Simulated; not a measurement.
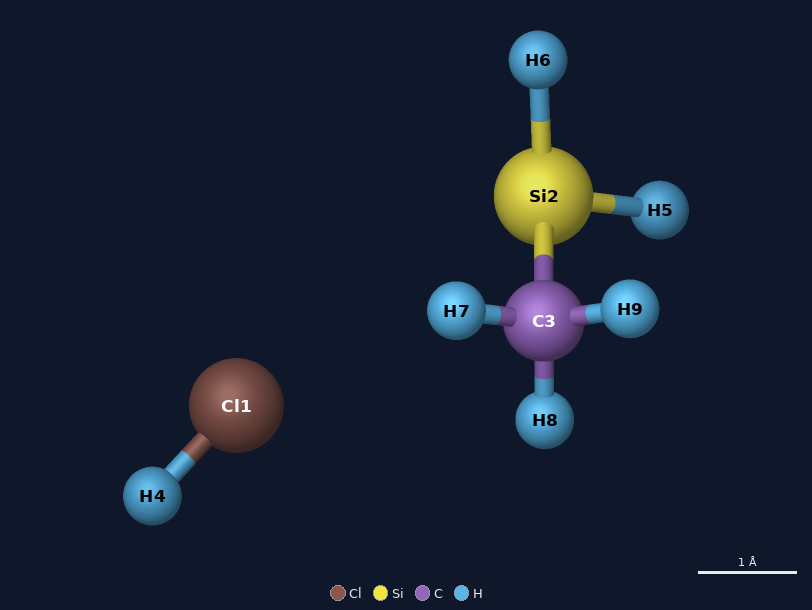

Atoms carry their numbers in the input. The species is neutral and a spin doublet. Computed geometry: PBE0-D4/def2-TZVP optimisation.

Estimate the angles C3–Si2–H5, C3–Si2–H6, Si2–C3–H7, Si2–C3–H8, Si2–C3–H9.

| angle | degrees |
| --- | --- |
| C3–Si2–H5 | 111.9 |
| C3–Si2–H6 | 111.9 |
| Si2–C3–H7 | 110.6 |
| Si2–C3–H8 | 110.6 |
| Si2–C3–H9 | 110.6 |

The PBE0-D4/def2-TZVP run behind this (9 atoms in its input) took 63 s of wall time on 4 threads of Arm Neoverse N1. The host was shared with other jobs. The program was a development build.
